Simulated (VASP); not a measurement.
# Interfaces in Hf/AlN/TaC

Wanted: work functions of both faces and the states inside the barrier.

Calculated with VASP 6.6.1; PBE; plane waves and PAW (Hf, N, Al, Ta, C).

## 1. The starting structure

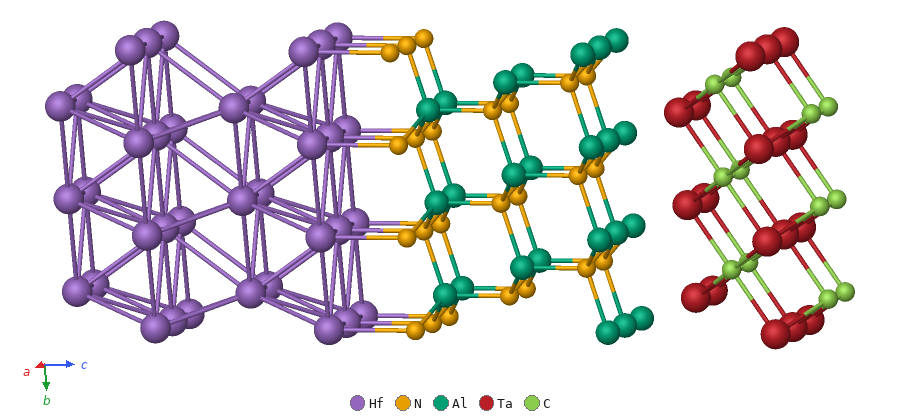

Start, viewed from the side, with the c axis across the page; hafnium purple, nitrogen orange, aluminium teal, tantalum red, carbon green. 2×3×1 cells are drawn. Bonds to atoms that aren't drawn are left out. Some periodic images of atoms are drawn too.

The cell holds 14 atoms: 4 Hf, 3 N, 3 Al, 2 Ta and 2 C. Its edges and angles: a = 3.200 Å, b = 3.200 Å, c = 37.852 Å, α = 90.0°, β = 90.0°, γ = 120.0°. It derives from  (Hf/AlN/TaC). Vacuum lies along c.

As a file:

```cif
data_structure
_symmetry_space_group_name_H-M 'P 1'
_symmetry_Int_Tables_number 1
_cell_length_a 3.2000
_cell_length_b 3.2000
_cell_length_c 37.8515
_cell_angle_alpha 90.000
_cell_angle_beta 90.000
_cell_angle_gamma 120.000
_cell_volume 335.67
loop_
_atom_site_label
_atom_site_type_symbol
_atom_site_fract_x
_atom_site_fract_y
_atom_site_fract_z
_atom_site_occupancy
Hf1 Hf 0.33333 0.66667 0.21135 1
Hf2 Hf 0.00000 0.00000 0.27806 1
Hf3 Hf 0.33333 0.66667 0.34477 1
Hf4 Hf 0.00000 0.00000 0.41148 1
N5 N 0.00000 0.00000 0.47779 1
N6 N 0.33333 0.66667 0.54356 1
N7 N 0.66667 0.33333 0.60934 1
Al8 Al 0.33333 0.66667 0.49423 1
Al9 Al 0.66667 0.33333 0.56000 1
Al10 Al 0.00000 0.00000 0.62578 1
Ta11 Ta 0.33333 0.66667 0.68688 1
Ta12 Ta 0.00000 0.00000 0.75472 1
C13 C 0.66667 0.33333 0.72080 1
C14 C 0.33333 0.66667 0.78865 1
```

## 2. Surface relaxation

All atoms relax at the fixed cell.

Input file INCAR:

```
SYSTEM = Hf4Ta2Al3C2N3
PREC = Normal
ENCUT = 400
EDIFF = 1E-05
NELM = 120
ISMEAR = -1
SIGMA = 0.1
LREAL = Auto
ALGO = Fast
GGA = PE
NBANDS = 43
LASPH = .TRUE.
LORBIT = 11
LWAVE = .FALSE.
LCHARG = .FALSE.
KPAR = 4
IBRION = 2
NSW = 60
ISIF = 2
EDIFFG = -0.03
POTIM = 0.4
MAXMIX = 40
IDIPOL = 3
LDIPOL = .TRUE.
DIPOL = 0.5 0.5 0.536
```

Input file POSCAR:

```
Hf4Ta2Al3C2N3
1.0
    3.2000000000      0.0000000000      0.0000000000
   -1.6000000000      2.7712812921      0.0000000000
    0.0000000000      0.0000000000     37.8515152041
Hf N Al Ta C
4 3 3 2 2
Direct
    0.3333333300      0.6666666700      0.2113521733
    0.0000000000      0.0000000000      0.2780602030
    0.3333333300      0.6666666700      0.3447682326
    0.0000000000      0.0000000000      0.4114762623
    0.0000000000      0.0000000000      0.4777880067
    0.3333333300      0.6666666700      0.5435615341
    0.6666666700      0.3333333300      0.6093350615
    0.3333333300      0.6666666700      0.4942313886
    0.6666666700      0.3333333300      0.5600049159
    0.0000000000      0.0000000000      0.6257784433
    0.3333333300      0.6666666700      0.6868759177
    0.0000000000      0.0000000000      0.7547238570
    0.6666666700      0.3333333300      0.7207998874
    0.3333333300      0.6666666700      0.7886478267
```

Input file KPOINTS:

```
Automatic mesh
0
Gamma
9 9 1
0 0 0
```

Potentials, in the order of the species: Hf, N, Al, Ta and C (PBE family, release 64).

The run is started by

```bash
$ mpirun -np 4 vasp_std
```

The log of the run:

```text
[banner, memory and clock lines left out]
running    4 mpi-ranks, on    1 nodes
 distrk:  each k-point on    1 cores,    4 groups
 distr:  one band on    1 cores,    1 groups

 POSCAR found type information on POSCAR HfN AlTaC
 POSCAR found :  5 types and      14 ions
 LDA part: xc-table for (Slater+PW92), standard interpolation
 POSCAR, INCAR and KPOINTS ok, starting setup
 FFT: planning ... GRIDC
 FFT: planning ... GRID_SOFT
 FFT: planning ... GRID
 WAVECAR not read
 entering main loop
       N       E                     dE             d eps       ncg     rms          rms(c)
DAV:   1     0.211924998538E+03    0.21192E+03   -0.19721E+04  1064   0.887E+02
DAV:   2    -0.993186278401E+02   -0.31124E+03   -0.29523E+03  1398   0.196E+02
DAV:   3    -0.137353171304E+03   -0.38035E+02   -0.37128E+02  1368   0.712E+01
DAV:   4    -0.139178660807E+03   -0.18255E+01   -0.18111E+01  1504   0.161E+01
DAV:   5    -0.139238416610E+03   -0.59756E-01   -0.59662E-01  1448   0.271E+00    0.363E+01
RMM:   6    -0.722673843702E+03   -0.58344E+03   -0.20782E+02  1611   0.458E+01    0.392E+01
RMM:   7    -0.391000717300E+03    0.33167E+03   -0.19000E+02  1306   0.347E+01    0.264E+01
RMM:   8    -0.383989047182E+03    0.70117E+01   -0.11491E+02  1377   0.239E+01    0.460E+01
RMM:   9    -0.158058758910E+03    0.22593E+03   -0.23423E+01  1058   0.120E+01    0.303E+01
RMM:  10    -0.151407648989E+03    0.66511E+01   -0.78045E+00  1306   0.616E+00    0.279E+01
RMM:  11    -0.146022010847E+03    0.53856E+01   -0.50875E+00  1171   0.410E+00    0.237E+01
RMM:  12    -0.131418385776E+03    0.14604E+02   -0.28344E+00  1157   0.416E+00    0.128E+01
RMM:  13    -0.142847104360E+03   -0.11429E+02   -0.10114E+01  1418   0.545E+00    0.209E+01
RMM:  14    -0.126984550621E+03    0.15863E+02   -0.32905E+00  1247   0.379E+00    0.101E+01
RMM:  15    -0.137182744858E+03   -0.10198E+02   -0.23274E+00  1214   0.327E+00    0.166E+01
RMM:  16    -0.124333764801E+03    0.12849E+02   -0.99727E-01  1134   0.252E+00    0.747E+00
RMM:  17    -0.122790496807E+03    0.15433E+01   -0.66178E-01  1147   0.233E+00    0.447E+00
RMM:  18    -0.122502598211E+03    0.28790E+00   -0.60213E-01  1166   0.202E+00    0.387E+00
RMM:  19    -0.122111150458E+03    0.39145E+00   -0.24641E-01  1157   0.140E+00    0.285E+00
RMM:  20    -0.121949005246E+03    0.16215E+00   -0.25022E-01  1147   0.129E+00    0.219E+00
RMM:  21    -0.121906316937E+03    0.42688E-01   -0.11851E-01  1269   0.876E-01    0.182E+00
RMM:  22    -0.121915574973E+03   -0.92580E-02   -0.51664E-02  1197   0.575E-01    0.177E+00
RMM:  23    -0.121993703312E+03   -0.78128E-01   -0.51019E-02  1087   0.672E-01    0.217E+00
RMM:  24    -0.121820738501E+03    0.17296E+00   -0.30092E-02  1112   0.469E-01    0.131E+00
RMM:  25    -0.121772843173E+03    0.47895E-01   -0.38198E-02  1158   0.569E-01    0.101E+00
RMM:  26    -0.121757163478E+03    0.15680E-01   -0.59720E-03  1162   0.252E-01    0.913E-01
RMM:  27    -0.121725387685E+03    0.31776E-01   -0.91761E-03  1146   0.231E-01    0.772E-01
RMM:  28    -0.121703709110E+03    0.21679E-01   -0.11775E-02  1246   0.239E-01    0.737E-01
RMM:  29    -0.121692274979E+03    0.11434E-01   -0.25638E-03  1339   0.125E-01    0.646E-01
RMM:  30    -0.121680659657E+03    0.11615E-01   -0.18909E-03  1134   0.101E-01    0.621E-01
RMM:  31    -0.121625605967E+03    0.55054E-01   -0.80813E-02  1695   0.559E-01    0.338E-01
RMM:  32    -0.121624925128E+03    0.68084E-03   -0.27135E-03  1191   0.149E-01    0.232E-01
RMM:  33    -0.121621201788E+03    0.37233E-02   -0.34723E-03  1253   0.135E-01    0.172E-01
RMM:  34    -0.121617381917E+03    0.38199E-02   -0.12517E-02  1499   0.218E-01    0.119E-01
RMM:  35    -0.121617268932E+03    0.11299E-03   -0.72861E-04  1255   0.700E-02    0.928E-02
RMM:  36    -0.121617046089E+03    0.22284E-03   -0.27802E-04  1131   0.449E-02    0.533E-02
RMM:  37    -0.121617031585E+03    0.14504E-04   -0.28110E-04  1175   0.403E-02    0.289E-02
RMM:  38    -0.121617029510E+03    0.20754E-05   -0.91175E-05  1002   0.260E-02
   1 F= -.12161703E+03 E0= -.12146028E+03  d E =-.121617E+03
 curvature:   0.00 expect dE= 0.000E+00 dE for cont linesearch  0.000E+00
 trial: gam= 0.00000 g(F)=  0.157E+01 g(S)=  0.000E+00 ort = 0.000E+00 (trialstep = 0.100E+01)
 search vector abs. value=  0.157E+01
 bond charge predicted
       N       E                     dE             d eps       ncg     rms          rms(c)
DAV:   1    -0.122729284789E+03   -0.11123E+01   -0.10345E+02  1032   0.396E+01    0.366E+00
RMM:   2    -0.131524751936E+03   -0.87955E+01   -0.54690E+00  1047   0.753E+00    0.191E+01
RMM:   3    -0.123805101850E+03    0.77197E+01   -0.17789E+00  1071   0.437E+00    0.403E+00
RMM:   4    -0.122861412100E+03    0.94369E+00   -0.16035E+00  1074   0.296E+00    0.207E+00
RMM:   5    -0.123029924579E+03   -0.16851E+00   -0.77412E-01  1144   0.213E+00    0.201E+00
RMM:   6    -0.123175212647E+03   -0.14529E+00   -0.65110E-01  1237   0.172E+00    0.188E+00
RMM:   7    -0.123251622652E+03   -0.76410E-01   -0.19166E-01  1339   0.101E+00    0.184E+00
RMM:   8    -0.122888477350E+03    0.36315E+00   -0.27000E-01  1170   0.115E+00    0.143E+00
RMM:   9    -0.123046863114E+03   -0.15839E+00   -0.67809E-02  1059   0.709E-01    0.138E+00
RMM:  10    -0.122835928738E+03    0.21093E+00   -0.84820E-02  1147   0.677E-01    0.985E-01
RMM:  11    -0.122832951805E+03    0.29769E-02   -0.19319E-02  1271   0.372E-01    0.870E-01
RMM:  12    -0.122836456624E+03   -0.35048E-02   -0.30395E-03  1309   0.149E-01    0.852E-01
RMM:  13    -0.122820928026E+03    0.15529E-01   -0.18173E-03  1152   0.934E-02    0.816E-01
RMM:  14    -0.122789777859E+03    0.31150E-01   -0.11199E-02  1366   0.216E-01    0.664E-01
RMM:  15    -0.122775225995E+03    0.14552E-01   -0.37906E-03  1263   0.134E-01    0.586E-01
RMM:  16    -0.122751465184E+03    0.23761E-01   -0.93495E-03  1444   0.189E-01    0.465E-01
RMM:  17    -0.122726507881E+03    0.24957E-01   -0.18841E-02  1553   0.261E-01    0.283E-01
RMM:  18    -0.122717329771E+03    0.91781E-02   -0.66337E-03  1395   0.154E-01    0.194E-01
RMM:  19    -0.122711926368E+03    0.54034E-02   -0.43103E-03  1308   0.128E-01    0.128E-01
RMM:  20    -0.122710173015E+03    0.17534E-02   -0.14503E-03  1239   0.791E-02    0.947E-02
RMM:  21    -0.122708934284E+03    0.12387E-02   -0.11569E-03  1187   0.684E-02    0.611E-02
RMM:  22    -0.122708592955E+03    0.34133E-03   -0.47812E-04  1198   0.468E-02    0.400E-02
RMM:  23    -0.122708540088E+03    0.52866E-04   -0.69524E-05   954   0.210E-02    0.365E-02
RMM:  24    -0.122708360032E+03    0.18006E-03   -0.18129E-04  1115   0.276E-02    0.228E-02
RMM:  25    -0.122708299291E+03    0.60741E-04   -0.14966E-04  1119   0.254E-02    0.147E-02
RMM:  26    -0.122708317719E+03   -0.18428E-04   -0.13424E-05   674   0.122E-02    0.152E-02
RMM:  27    -0.122708312894E+03    0.48245E-05   -0.50196E-06   637   0.721E-03
   2 F= -.12270831E+03 E0= -.12256409E+03  d E =-.109128E+01
[... from here on, the cycles between the ionic steps are left out ...]
   3 F= -.12286668E+03 E0= -.12272462E+03  d E =-.124965E+01
   4 F= -.12309028E+03 E0= -.12294929E+03  d E =-.223600E+00
   5 F= -.12312462E+03 E0= -.12298380E+03  d E =-.257944E+00
   6 F= -.12318714E+03 E0= -.12304702E+03  d E =-.625104E-01
   7 F= -.12319061E+03 E0= -.12305071E+03  d E =-.659824E-01
   8 F= -.12321276E+03 E0= -.12307396E+03  d E =-.221529E-01
   9 F= -.12321282E+03 E0= -.12307407E+03  d E =-.222177E-01
  10 F= -.12322587E+03 E0= -.12308734E+03  d E =-.130482E-01
  11 F= -.12323249E+03 E0= -.12309422E+03  d E =-.196611E-01
  12 F= -.12324315E+03 E0= -.12310464E+03  d E =-.106611E-01
  13 F= -.12325192E+03 E0= -.12311293E+03  d E =-.194300E-01
  14 F= -.12325724E+03 E0= -.12311836E+03  d E =-.532328E-02
  15 F= -.12325970E+03 E0= -.12312090E+03  d E =-.778345E-02
  16 F= -.12326519E+03 E0= -.12312681E+03  d E =-.549559E-02
  17 F= -.12326551E+03 E0= -.12312713E+03  d E =-.580882E-02
  18 F= -.12326570E+03 E0= -.12312748E+03  d E =-.600249E-02
  19 F= -.12326969E+03 E0= -.12313169E+03  d E =-.398514E-02
  20 F= -.12327181E+03 E0= -.12313423E+03  d E =-.610518E-02
  21 F= -.12327241E+03 E0= -.12313472E+03  d E =-.602255E-03
  22 F= -.12327269E+03 E0= -.12313504E+03  d E =-.881645E-03
  23 F= -.12327316E+03 E0= -.12313530E+03  d E =-.475302E-03
  24 F= -.12327328E+03 E0= -.12313524E+03  d E =-.590348E-03
  25 F= -.12327331E+03 E0= -.12313532E+03  d E =-.617410E-03
  26 F= -.12327330E+03 E0= -.12313529E+03  d E =-.614443E-03
  27 F= -.12327331E+03 E0= -.12313531E+03  d E =-.621219E-03
  28 F= -.12327354E+03 E0= -.12313560E+03  d E =-.234676E-03
  29 F= -.12327357E+03 E0= -.12313566E+03  d E =-.255857E-03
  30 F= -.12327377E+03 E0= -.12313590E+03  d E =-.200190E-03
  31 F= -.12327427E+03 E0= -.12313656E+03  d E =-.707855E-03
  32 F= -.12327469E+03 E0= -.12313725E+03  d E =-.112341E-02
  33 F= -.12327478E+03 E0= -.12313735E+03  d E =-.862949E-04
  34 F= -.12327503E+03 E0= -.12313762E+03  d E =-.343417E-03
  35 F= -.12327539E+03 E0= -.12313809E+03  d E =-.703229E-03
  36 F= -.12327561E+03 E0= -.12313830E+03  d E =-.220012E-03
  37 F= -.12327612E+03 E0= -.12313872E+03  d E =-.730965E-03
  38 F= -.12327637E+03 E0= -.12313868E+03  d E =-.974833E-03
  39 F= -.12327641E+03 E0= -.12313879E+03  d E =-.101395E-02
  40 F= -.12327649E+03 E0= -.12313884E+03  d E =-.806361E-04
  41 F= -.12327666E+03 E0= -.12313893E+03  d E =-.251169E-03
  42 F= -.12327644E+03 E0= -.12313854E+03  d E =-.339057E-04
  43 F= -.12327668E+03 E0= -.12313891E+03  d E =-.270836E-03
 curvature:  -0.07 expect dE=-0.127E-04 dE for cont linesearch -0.105E-07
 trial: gam= 0.42367 g(F)=  0.173E-03 g(S)=  0.000E+00 ort = 0.815E-05 (trialstep = 0.516E+00)
 search vector abs. value=  0.263E-03
 bond charge predicted
       N       E                     dE             d eps       ncg     rms          rms(c)
DAV:   1    -0.123276752278E+03   -0.84879E-04   -0.29547E-03  1044   0.196E-01    0.169E-02
RMM:   2    -0.123276741168E+03    0.11110E-04   -0.26983E-05   765   0.198E-02    0.124E-02
RMM:   3    -0.123276747634E+03   -0.64658E-05   -0.63318E-06   584   0.892E-03
  44 F= -.12327675E+03 E0= -.12313892E+03  d E =-.704678E-04
 trial-energy change:   -0.000070  1 .order   -0.000065   -0.000091   -0.000039
 step:   0.9019(harm=  0.9019)  dis= 0.00194  next Energy=  -123.276757 (dE=-0.794E-04)
 reached required accuracy - stopping structural energy minimisation
```

Elapsed: 3.7 min, on 4 MPI ranks of Intel Xeon 6975P-C (Granite Rapids), shared host; peak memory 1.2 GiB; 15 min of CPU time.

Lines that name or quote the potential files are left out of all logs, and their timing lines are given in words.

Parts of OUTCAR (step 2):

```text
ion  position               nearest neighbor table
   1  0.333  0.667  0.211-   2 3.13   2 3.13   2 3.13
   2  0.000  0.000  0.278-   3 3.13   1 3.13   3 3.13   3 3.13   1 3.13   1 3.13
   3  0.333  0.667  0.345-   2 3.13   4 3.13   2 3.13   2 3.13   4 3.13   4 3.13
   4  0.000  0.000  0.411-   5 2.51   3 3.13   3 3.13   3 3.13
   5  0.000  0.000  0.478-   8 1.95   8 1.95   8 1.95   4 2.51
   6  0.333  0.667  0.544-   8 1.87   9 1.95   9 1.95   9 1.95
   7  0.667  0.333  0.609-   9 1.87  10 1.95  10 1.95  10 1.95
   8  0.333  0.667  0.494-   6 1.87   5 1.95   5 1.95   5 1.95   9 3.10   9 3.10   9 3.10
   9  0.667  0.333  0.560-   7 1.87   6 1.95   6 1.95   6 1.95   8 3.10   8 3.10  10 3.10  10 3.10
                            10 3.10   8 3.10
  10  0.000  0.000  0.626-   7 1.95   7 1.95   7 1.95  11 2.96  11 2.96  11 2.96   9 3.10   9 3.10
                             9 3.10
  11  0.333  0.667  0.687-  13 2.25  13 2.25  13 2.25  10 2.96  10 2.96  10 2.96  12 3.16  12 3.16
                            12 3.16
  12  0.000  0.000  0.755-  13 2.25  14 2.25  13 2.25  13 2.25  14 2.25  14 2.25  11 3.16  11 3.16
                            11 3.16
  13  0.667  0.333  0.721-  12 2.25  11 2.25  11 2.25  12 2.25  12 2.25  11 2.25
  14  0.333  0.667  0.789-  12 2.25  12 2.25  12 2.25

  LATTYP: Found a hexagonal cell.
 ALAT       =     3.2000000000
 C/A-ratio  =    11.8285985013

 Subroutine GETGRP returns: Found  6 space group operations
 (whereof  6 operations were pure point group operations)

The static configuration has the point symmetry C_3v.

 Found     12 irreducible k-points:

   k-points           NKPTS =     12   k-points in BZ     NKDIM =     12   number of bands    NBANDS=     43

   dimension x,y,z NGX =    16 NGY =   16 NGZ =  192
   dimension x,y,z NGXF=    32 NGYF=   32 NGZF=  384

   ENCUT  =  400.0 eV  29.40 Ry    5.42 a.u.   5.22  5.22 61.73*2*pi/ulx,y,z

   NELECT =      58.0000    total number of electrons

 k-points in reciprocal lattice and weights: Automatic mesh
   0.00000000  0.00000000  0.00000000       0.012
   0.11111111  0.00000000  0.00000000       0.074
   0.22222222  0.00000000  0.00000000       0.074
   0.33333333  0.00000000  0.00000000       0.074
   0.44444444  0.00000000  0.00000000       0.074
   0.11111111  0.11111111  0.00000000       0.074
   0.22222222  0.11111111  0.00000000       0.148
   0.33333333  0.11111111  0.00000000       0.148
   0.44444444  0.11111111  0.00000000       0.074
   0.22222222  0.22222222  0.00000000       0.074
   0.33333333  0.22222222  0.00000000       0.148
   0.33333333  0.33333333  0.00000000       0.025

 dipolmoment           0.000000      0.000000      0.121332 electrons x Angstroem

 average (electrostatic) potential at core
       1 -39.6881       2 -39.1914       3 -39.4472       4 -39.6284       5 -67.0623
       6 -66.5765       7 -66.3573       8 -78.7579       9 -78.3154      10 -78.4605
      11 -40.3201      12 -39.5814      13 -53.2429      14 -51.7542

 E-fermi :   1.6938

 k-point     1 :       0.0000    0.0000    0.0000
  band No.  band energies     occupation
    ...
     23      -0.2195      2.00000
     24      -0.2194      2.00000
     25       0.2598      2.00000
     26       1.4789      1.79101
     27       1.7759      0.61096
     28       2.3104      0.00419
     29       2.5100      0.00057
     30       2.5101      0.00057
     31       2.7543      0.00005
     32       2.7543      0.00005
    ...

 k-point     2 :       0.1111    0.0000    0.0000
  band No.  band energies     occupation
    ...
     22      -0.5075      2.00000
     23      -0.2939      2.00000
     24      -0.0967      2.00000
     25       0.4977      1.99999
     26       1.3089      1.95827
     27       1.8049      0.49522
     28       1.8850      0.25748
     29       2.2146      0.01088
     30       2.3712      0.00228
     31       2.4065      0.00160
    ...

 k-point     3 :       0.2222    0.0000    0.0000
  band No.  band energies     occupation
    ...
     26       0.8098      1.99971
     27       1.1077      1.99432
     28       1.5040      1.73912
     29       1.6638      1.14872
     30       1.7006      0.96560
     31       1.8943      0.23719
     32       2.5873      0.00026
     33       2.6685      0.00012
     34       2.8754      0.00001
     35       3.2195      0.00000
    ...

  Total       -8.1588711     -8.1588711     -2.0548892      0.0000000      0.0000000      0.0000000
  in kB      -38.9427664    -38.9427664     -9.8081057      0.0000000      0.0000000      0.0000000
  external PRESSURE =     -29.2312128 kB  Pullay stress =       0.0000000 kB

  energy-cutoff  :      400.00
  volume of cell :      335.67
      direct lattice vectors                 reciprocal lattice vectors
     3.200000000  0.000000000  0.000000000     0.312500000  0.180421959  0.000000000
    -1.600000000  2.771281292  0.000000000     0.000000000  0.360843918  0.000000000
     0.000000000  0.000000000 37.851515204     0.000000000  0.000000000  0.026419022

 POSITION                                       TOTAL-FORCE (eV/Angst)
 -----------------------------------------------------------------------------------
     -0.00000      1.84752      8.24265         0.000000      0.000000      0.011145
     -0.00000      0.00000     10.61275         0.000000      0.000000      0.001655
     -0.00000      1.84752     13.16732        -0.000000     -0.000000      0.017933
      0.00000      0.00000     15.80270         0.000000      0.000000      0.012901
      0.00000      0.00000     17.89290        -0.000000     -0.000000      0.004063
     -0.00000      1.84752     20.39114        -0.000000      0.000000      0.003000
      1.60000      0.92376     22.91717        -0.000000      0.000000      0.019718
     -0.00000      1.84752     18.49376        -0.000000      0.000000     -0.018457
      1.60000      0.92376     21.02102         0.000000      0.000000     -0.008968
     -1.60000      2.77128     23.60265         0.000000      0.000000     -0.028514
     -0.00000      1.84752     26.21594         0.000000      0.000000     -0.003843
     -0.00000      0.00000     28.79714         0.000000      0.000000      0.002750
      1.60000      0.92376     27.26934         0.000000      0.000000     -0.009138
     -0.00000      1.84752     29.74012         0.000000      0.000000     -0.004243
 -----------------------------------------------------------------------------------
    total drift:                                0.000162      0.000186      0.056342

  FREE ENERGIE OF THE ION-ELECTRON SYSTEM (eV)
  ---------------------------------------------------
  free  energy   TOTEN  =      -123.2767476337 eV

  energy  without entropy=     -123.0010888744  energy(sigma->0) =     -123.13891825

 reached required accuracy - stopping structural energy minimisation

 vacuum level on the upper side and lower side of the slab         8.352         5.895

 total charge
# of ion       s       p       d       tot
------------------------------------------
    1        0.648   0.368   1.940   2.956
    2        0.623   0.492   2.035   3.149
    3        0.610   0.474   1.929   3.012
    4        0.606   0.509   2.065   3.180
    5        1.250   2.512   0.000   3.762
    6        1.235   2.530   0.000   3.765
    7        1.245   2.502   0.000   3.747
    8        0.357   0.411   0.000   0.767
    9        0.363   0.408   0.000   0.771
   10        0.361   0.373   0.000   0.734
   11        0.620   0.805   3.384   4.808
   12        0.657   0.941   3.545   5.143
   13        0.881   1.542   0.000   2.423
   14        0.931   1.448   0.000   2.379
--------------------------------------------------
tot         10.384  15.315  14.897  40.596

[... 3 further parts left out ...]
```

The data sets Hf and Ta keep the semicore shell frozen, which is cheaper and a little less accurate. The run keeps the 6 symmetry operations of its start, so it cannot find a distortion of lower symmetry.

(Continued in part 2 of 3.)

[Lines on the potential files, build, host, timing and source positions are cut from VASP's logs without a mark.]

[Logs are printed without paths, hosts, clocks, repeated set-up lines and the standing remarks that a program may print on its own settings, such as how far it seeks lower states.]

[Hosts, paths, dates, database ids (printed as entryN), source tags and the programs' standing remarks are cut or masked in the printed files.]

[Runs that stopped without an error message from VASP are left out.]

[In band tables of VASP the shares of atoms and orbitals are scaled to a sum of 1 inside the atoms' spheres.]
